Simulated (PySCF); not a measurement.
# C2H7GeNSi: runs on many settings, part 2 of 2

PySCF 2.14.0. Atoms count from 0. Earlier steps stand in the parts before.

### Step 4. TDDFT and polarisability: PBE0/def2-SVPD

Job settings and geometry (Å):

```
{"job": {"kind": "uv", "xc": "PBE0", "basis": "def2-SVPD", "nstates": 3, "ntriplets": 2, "tda": false, "scf": {"conv": 1e-07}}, "charge": 0, "multiplicity": 1}
N     -2.618323     1.245160     0.259665
Si    -1.967651    -0.324860    -0.028017
C     -0.105522    -0.399085    -0.031587
C      1.106276    -0.412733    -0.027533
Ge     2.996227    -0.455278    -0.024810
H     -2.507077     1.956981    -0.444191
H     -2.515636     1.655095     1.173931
H     -2.445849    -1.160729     1.073399
H     -2.430682    -0.708530    -1.361563
H      3.497376    -0.307479     1.373544
H      3.470376    -1.754449    -0.584596
H      3.521683     0.665222    -0.860139
```

Level: TDDFT PBE0/def2-SVPD, vertical, gas phase, core orbitals frozen in the response.

The log of the run:

```text
final grid: 95976 points
cycle   1  E = -2500.5735550898  dE = -2.732e-01  |g| = 5.973e-01  |ddm| = 5.948e+00
cycle   2  E = -2500.5382811835  dE =  3.527e-02  |g| = 7.195e-01  |ddm| = 2.399e+00
cycle   3  E = -2500.6400112083  dE = -1.017e-01  |g| = 7.523e-02  |ddm| = 1.262e+00
cycle   4  E = -2500.6408188011  dE = -8.076e-04  |g| = 5.037e-02  |ddm| = 2.015e-01
cycle   5  E = -2500.6413878331  dE = -5.690e-04  |g| = 1.714e-02  |ddm| = 9.186e-02
cycle   6  E = -2500.6414554596  dE = -6.763e-05  |g| = 3.227e-03  |ddm| = 3.119e-02
cycle   7  E = -2500.6414580949  dE = -2.635e-06  |g| = 3.931e-04  |ddm| = 9.790e-03
cycle   8  E = -2500.6414581419  dE = -4.698e-08  |g| = 1.413e-04  |ddm| = 1.093e-03
converged SCF energy = -2500.6414581419

Static polarisability (au): isotropic 89.996, principal 70.529 73.257 126.202

Singlet excitations
state   eV       nm        f      main configurations
  1   5.6470    219.6   0.00041   H-1->L 0.78, H->L+1 0.10
  2   5.8077    213.5   0.04740   H->L 0.72, H-1->L+1 0.22
  3   5.9175    209.5   0.00203   H->L+1 0.57, H-2->L+1 0.24, H-1->L 0.16

Triplet excitations (Tamm-Dancoff, eV): 4.6509 5.0811
```

It took 13 s on 1 thread of Arm Neoverse V2, shared host; peak memory 0.74 GiB.

Key values: HOMO -7.61 eV, LUMO -0.52 eV; lowest singlet 5.65 eV.

### Step 5. NMR shieldings: HCTH407/pcSseg-1

Same as in step 4 but for these lines:

```diff
@@ -1,2 +1,2 @@
-{"job": {"kind": "uv", "xc": "PBE0", "basis": "def2-SVPD", "nstates": 3, "ntriplets": 2, "tda": false, "scf": {"conv": 1e-07}}, "charge": 0, "multiplicity": 1}
+{"job": {"kind": "nmr", "xc": "HCTH407", "basis": "pcSseg-1", "pop": false, "scf": {"level_shift": 0.3, "guess": "atom"}}, "charge": 0, "multiplicity": 1}
 N     -2.618323     1.245160     0.259665
```

Level: GIAO HCTH407/pcSseg-1 NMR shielding, non-relativistic, gas phase.

The log of the run:

```text
final grid: 95976 points
cycle   1  E = -2502.2833876958  dE =  8.970e-01  |g| = 1.057e+00  |ddm| = 3.346e+00
cycle   2  E = -2502.3748531172  dE = -9.147e-02  |g| = 8.835e-01  |ddm| = 1.488e+00
cycle   3  E = -2502.5257489447  dE = -1.509e-01  |g| = 2.307e-01  |ddm| = 4.530e-01
cycle   4  E = -2502.5402646104  dE = -1.452e-02  |g| = 5.267e-02  |ddm| = 1.935e-01
cycle   5  E = -2502.5410169070  dE = -7.523e-04  |g| = 1.362e-02  |ddm| = 6.743e-02
cycle   6  E = -2502.5410642912  dE = -4.738e-05  |g| = 6.407e-03  |ddm| = 2.344e-02
cycle   7  E = -2502.5410729625  dE = -8.671e-06  |g| = 1.847e-03  |ddm| = 8.145e-03
cycle   8  E = -2502.5410742769  dE = -1.314e-06  |g| = 6.255e-04  |ddm| = 3.584e-03
cycle   9  E = -2502.5410744937  dE = -2.169e-07  |g| = 4.188e-04  |ddm| = 1.565e-03
cycle  10  E = -2502.5410745714  dE = -7.765e-08  |g| = 1.558e-04  |ddm| = 7.558e-04
cycle  11  E = -2502.5410745878  dE = -1.639e-08  |g| = 6.846e-05  |ddm| = 3.936e-04
cycle  12  E = -2502.5410745919  dE = -4.140e-09  |g| = 3.269e-05  |ddm| = 1.942e-04
cycle  13  E = -2502.5410745930  dE = -1.123e-09  |g| = 1.606e-05  |ddm| = 1.021e-04
cycle  14  E = -2502.5410745933  dE = -2.910e-10  |g| = 9.399e-06  |ddm| = 5.172e-05
level shift removed, Fock matrix diagonalised once more
converged SCF energy = -2502.5410745933

GIAO shielding tensors (ppm)
atom      isotropic    diamagn.    paramagn.     s11        s22        s33       span
  0 N      249.752     318.142     -68.391    228.025    254.190    267.039     39.014
  1 Si     415.265     882.694    -467.429    383.641    394.570    467.583     83.942
  2 C       68.550     264.853    -196.303    -33.883    -25.536    265.070    298.953
  3 C       82.944     270.128    -187.184     -5.770      0.133    254.470    260.240
  4 Ge    1574.344    2757.434   -1183.089   1540.115   1542.599   1640.319    100.204
  5 H       31.317      31.908      -0.591     24.837     27.455     41.658     16.821
  6 H       31.324      31.806      -0.483     24.838     27.473     41.660     16.822
  7 H       26.982      29.520      -2.538     23.025     26.225     31.695      8.671
  8 H       26.983      29.607      -2.625     23.025     26.228     31.695      8.670
  9 H       27.801      28.739      -0.937     21.061     23.111     39.232     18.171
 10 H       27.802      28.394      -0.592     21.066     23.047     39.294     18.228
 11 H       27.799      28.891      -1.092     21.063     23.142     39.192     18.128
```

Wall time 16 s (1 thread of Arm Neoverse V2, shared host); peak memory 0.68 GiB.

Key values: δ C2 115.1, C3 100.7, N0 16.4, Si1 -71.9, H7 4.69, H9 3.87 ppm (means over like atoms).

### Step 6. Ultraviolet spectrum: revPBE/STO-3G

Same as in step 5 but for these lines:

```diff
@@ -1,2 +1,2 @@
-{"job": {"kind": "nmr", "xc": "HCTH407", "basis": "pcSseg-1", "pop": false, "scf": {"level_shift": 0.3, "guess": "atom"}}, "charge": 0, "multiplicity": 1}
+{"job": {"kind": "uv", "xc": "revPBE", "basis": "STO-3G", "nstates": 3, "ntriplets": 5, "tda": true, "scf": {"level_shift": 0.3, "conv": 1e-11}}, "charge": 0, "multiplicity": 1}
 N     -2.618323     1.245160     0.259665
```

Method: TDA revPBE/STO-3G, vertical, gas phase, core orbitals frozen in the response.

The log of the run:

```text
final grid: 95976 points
cycle   1  E = -2472.2505534038  dE = -1.900e+00  |g| = 6.283e-01  |ddm| = 4.311e+00
cycle   2  E = -2472.3005374728  dE = -4.998e-02  |g| = 6.098e-01  |ddm| = 1.574e+00
cycle   3  E = -2472.3850352477  dE = -8.450e-02  |g| = 1.900e-01  |ddm| = 5.143e-01
cycle   4  E = -2472.3955914106  dE = -1.056e-02  |g| = 6.266e-02  |ddm| = 2.062e-01
cycle   5  E = -2472.3969677547  dE = -1.376e-03  |g| = 1.903e-02  |ddm| = 7.777e-02
cycle   6  E = -2472.3971044460  dE = -1.367e-04  |g| = 5.292e-03  |ddm| = 2.534e-02
cycle   7  E = -2472.3971178916  dE = -1.345e-05  |g| = 1.743e-03  |ddm| = 8.464e-03
cycle   8  E = -2472.3971195103  dE = -1.619e-06  |g| = 7.123e-04  |ddm| = 3.027e-03
cycle   9  E = -2472.3971197942  dE = -2.839e-07  |g| = 3.804e-04  |ddm| = 1.283e-03
cycle  10  E = -2472.3971198611  dE = -6.692e-08  |g| = 2.135e-04  |ddm| = 5.751e-04
cycle  11  E = -2472.3971198799  dE = -1.880e-08  |g| = 1.032e-04  |ddm| = 2.830e-04
cycle  12  E = -2472.3971198848  dE = -4.851e-09  |g| = 5.139e-05  |ddm| = 1.467e-04
cycle  13  E = -2472.3971198860  dE = -1.232e-09  |g| = 2.660e-05  |ddm| = 7.521e-05
cycle  14  E = -2472.3971198863  dE = -3.056e-10  |g| = 1.460e-05  |ddm| = 3.631e-05
cycle  15  E = -2472.3971198864  dE = -7.776e-11  |g| = 8.135e-06  |ddm| = 1.855e-05
cycle  16  E = -2472.3971198864  dE = -3.274e-11  |g| = 4.319e-06  |ddm| = 9.826e-06
cycle  17  E = -2472.3971198864  dE =  0.000e+00  |g| = 2.299e-06  |ddm| = 5.180e-06
level shift removed, Fock matrix diagonalised once more
converged SCF energy = -2472.3971198864

Static polarisability (au): isotropic 41.251, principal 27.259 28.201 68.294

Singlet excitations
state   eV       nm        f      main configurations
  1   6.0043    206.5   0.03674   H->L 0.97
  2   6.0396    205.3   0.00147   H->L+1 1.00
  3   6.9525    178.3   0.00086   H-1->L 0.92

Triplet excitations (Tamm-Dancoff, eV): 5.5182 5.8997 5.9349 6.3786 6.4063
```

Run time: 5.6 s. Hardware: 1 thread of Arm Neoverse V2, shared host.

In short: HOMO -2.14 eV, LUMO 3.59 eV; lowest singlet 6.00 eV.

### Step 7. Side by side: NMR shifts

Shifts (ppm), means over like atoms, with basis size and wall time:

| run | C2 | C3 | H7 | H9 | H5 | N0 | Si1 | functions | time |
| --- | --- | --- | --- | --- | --- | --- | --- | --- | --- |
| HCTH407/cc-pVDZ | 108.4 | 95.6 | 4.66 | 3.90 | -0.04 | 12.6 | -65.3 | 122 | 31 s |
| HCTH407/pcSseg-1 | 115.1 | 100.7 | 4.69 | 3.87 | 0.35 | 16.4 | -71.9 | 151 | 16 s |

### Step 8. Side by side: electronic excitations

Excitations and ground-state properties, with basis size and wall time:

| run | lowest singlet (eV) | brightest (eV) | f | gap (eV) | α (Å³) | μ (D) | functions | time |
| --- | --- | --- | --- | --- | --- | --- | --- | --- |
| PBE0/6-31G* | 5.68 | 5.88 | 0.054 | 7.13 | 10.80 | 1.39 | 106 | 11 s |
| PBE0/def2-SVPD | 5.65 | 5.81 | 0.047 | 7.09 | 13.34 | 1.18 | 178 | 13 s |
| revPBE/STO-3G | 6.00 | 6.00 | 0.037 | 5.73 | 6.11 | 1.05 | 49 | 5.6 s |

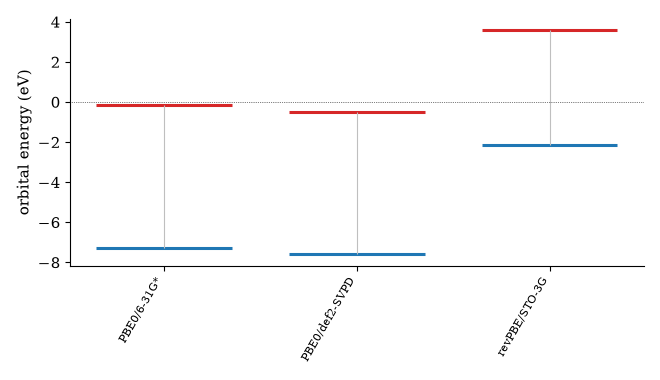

HOMO (blue) and LUMO (red) run by run.

### Step 9. Outcome

What follows sums up all 2 parts.

```
                                                                  quantity                                            value
                                  13C shifts against TMS (HCTH407/cc-pVDZ)                                  108.4, 95.6 ppm
  1H shifts against TMS (HCTH407/cc-pVDZ, means over atoms taken as alike)                            4.66, 3.90, -0.04 ppm
                                  15N shifts against NH3 (HCTH407/cc-pVDZ)                                         12.6 ppm
                                 29Si shifts against TMS (HCTH407/cc-pVDZ)                                        -65.3 ppm
                                        shieldings of Ge (HCTH407/cc-pVDZ)                                   Ge4 1761.8 ppm
potential on the surface of density 0.002 e/bohr³, 1st and 99th percentile                               -1.00 V and 1.50 V
                                              lowest singlet (PBE0/6-31G*)                      5.68 eV (218 nm), f = 0.001
                                  brightest single state of those computed                      state 2, 5.88 eV, f = 0.054
                                                            lowest triplet                                          4.64 eV
                                                  range of the shift of C2                               108.4 to 115.1 ppm
                                               range of the lowest singlet                                  5.65 to 6.00 eV
                                             property runs in this session  5, of which 0 failed and 1 gave unsound results
```

**Reading.** Single values in the summary come from the first sound run of each kind (HCTH407/cc-pVDZ; PBE0/6-31G*), which need not be the best level. At HCTH407/cc-pVDZ: The widest tensor belongs to C2: span 273 ppm, with a paramagnetic part of -175 ppm. At HCTH407/cc-pVDZ, counted by nearest atom on the grid, the HOMO lies on N0 64 %; C2, C3 about 7 % each, the LUMO on C2, C3 about 26 % each; Si1 10 %. The lowest singlet, at 5.68 eV, is HOMO−1→LUMO 0.85 and is dark; of the 6 states computed, the strongest absorption comes from state 2 at 5.88 eV. The lowest triplet lies 1.04 eV below the lowest singlet. Among the atoms with a shift in every run: In ppm, C2 moves most: its shift spreads over 6.7 ppm, from 108.4 (HCTH407/cc-pVDZ) to 115.1 (HCTH407/pcSseg-1). The lowest singlet runs from 5.65 eV (PBE0/def2-SVPD) to 6.00 eV (revPBE/STO-3G), while the orbital gap spans 5.73 to 7.13 eV. A minimal basis can't describe excited states, so its value is no measure of the functional. Some runs use the Tamm-Dancoff approximation and others full TDDFT, which shifts states apart from functional and basis. The lowest state need not be the same one in every run. The runs solved for a few states only, so the brightest column depends on that window. Spin-orbit coupling is left out, which matters for shieldings and couplings at and beside the heavy atoms.
